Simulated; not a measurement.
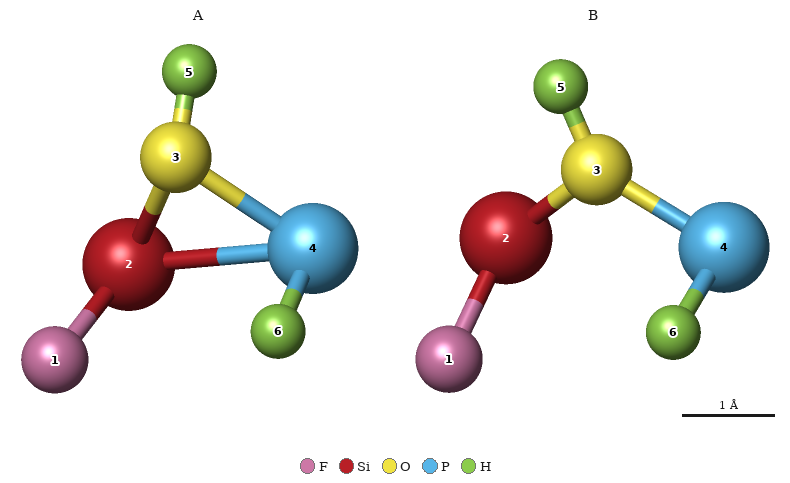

Two geometries of SiPH2OF, drawn at one scale. One is the start of a relaxation, the other its converged end. The picture is a ball-and-stick view, seen from a free direction.

Method: RKS PBE0-D4/def2-SVP. Settings: no spin polarisation; force threshold 0.02 eV/Å; at most 50 steps.

> Which one is relaxed?

Structure A is the relaxed one. The run was meant to prepare an end point of a later path (hydrogen shift) calculation, from a guessed geometry; whether the relaxed structure still is that end point isn't judged here. The atom that moves furthest after the best rigid fit is O3 (0.42 Å). By element the largest moves are O 0.42 Å, Si 0.41 Å, H 0.32 Å, P 0.22 Å, F 0.09 Å. Near-neighbour distances that change, for instance: Si2–O3 1.582 → 1.949 Å, Si2–P4 2.640 → 2.352 Å, O3–P4 1.641 → 1.823 Å, P4–H6 1.460 → 1.427 Å. Bond angles that change, for instance: Si2–O3–P4 110.0° → 77.1°, P4–O3–H5 144.3° → 112.2°, F1–Si2–O3 112.0° → 93.8°. The energy falls by 58.8 kcal/mol in 9 geometry steps. Largest force component: 7.1 eV/Å at the start, 0.019 eV/Å at the end. Cost: 28 s on 1 thread of Arm Neoverse V2, with other jobs on the host, peak memory 0.16 GiB.
